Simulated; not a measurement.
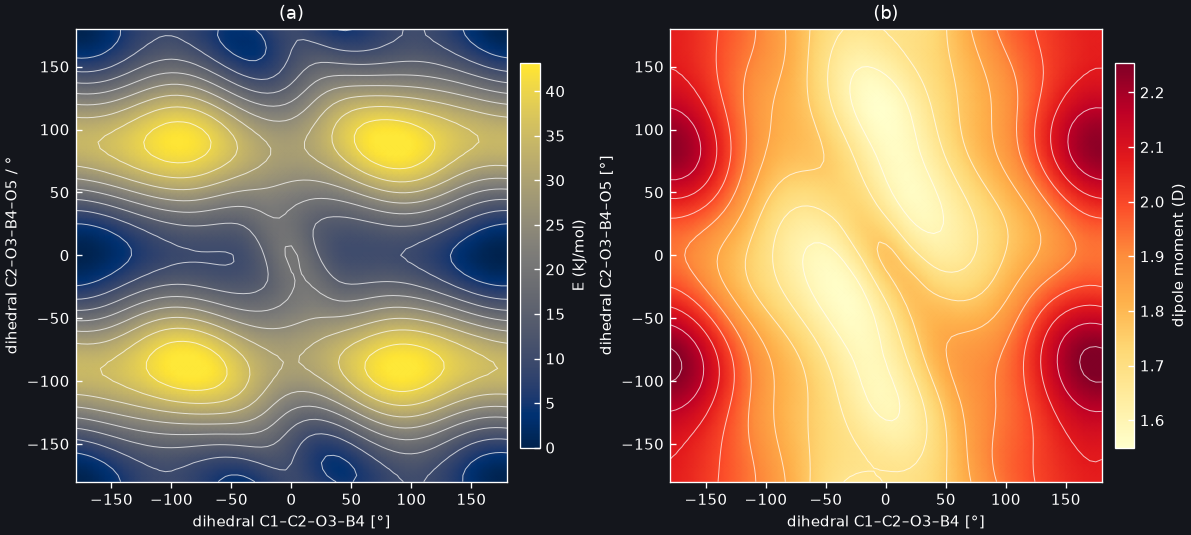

C₂H₅BO₂, SMILES C=COBO. 
- The first coordinate is: dihedral C1–C2–O3–B4; the second: dihedral C2–O3–B4–O5.
- Nothing is relaxed (all other coordinates rigid).
- Grid: 18 × 18 points.
- Points are written as (first, second).
- Energies: kJ/mol, counted from the lowest grid point.
- These are results of RKS B3LYP-D4/def2-SVP, not measurements.

Panel (a) is the energy; panel (b) is the computed dipole moment, in D.

The picture shows a smooth colour map with a few white contour lines. Between grid points the surface is interpolated.

Q: How does the dipole moment vary over the map, and what is it at the lowest grid point?

A: Leaving out the highest fifth of the energies, it runs from 1.55 D at (0°, 120°) to 2.25 D at (−180°, −80°). At the lowest grid point, (−180°, 0°), it is 1.94 D.

```tsv
dihedral C2–O3–B4–O5 ↓, dihedral C1–C2–O3–B4 →	−180	−140	−100	−60	−20	20	60	100	140
160	2.07	2.00	1.89	1.74	1.63	1.69	1.78	1.92	2.02
120	2.15	2.02	1.85	1.75	1.57	1.61	1.76	1.88	2.06
80	2.23	2.07	1.84	1.77	1.65	1.58	1.73	1.87	2.08
40	2.05	1.96	1.76	1.69	1.72	1.58	1.65	1.78	1.94
0	1.94	1.84	1.70	1.59	1.69	1.71	1.65	1.76	1.88
−40	2.08	1.92	1.75	1.61	1.58	1.77	1.77	1.85	2.02
−80	2.25	2.08	1.85	1.71	1.58	1.70	1.86	1.93	2.14
−120	2.17	2.05	1.86	1.75	1.62	1.63	1.83	1.94	2.09
−160	2.08	2.00	1.88	1.75	1.68	1.66	1.80	1.95	2.04
```

The table holds every second grid line.

Timing: the run behind this (10 atoms in its input) took 18 min (wall time) on one thread of Intel Xeon 6975P-C (Granite Rapids). Launch command: `dft run input.yaml --threads 1 --pin off --max-ram 2560MiB --backend cpu --events-out ev --progress --plain --runs-dir out`. The host was shared, so the time is rough. The program was a development build.
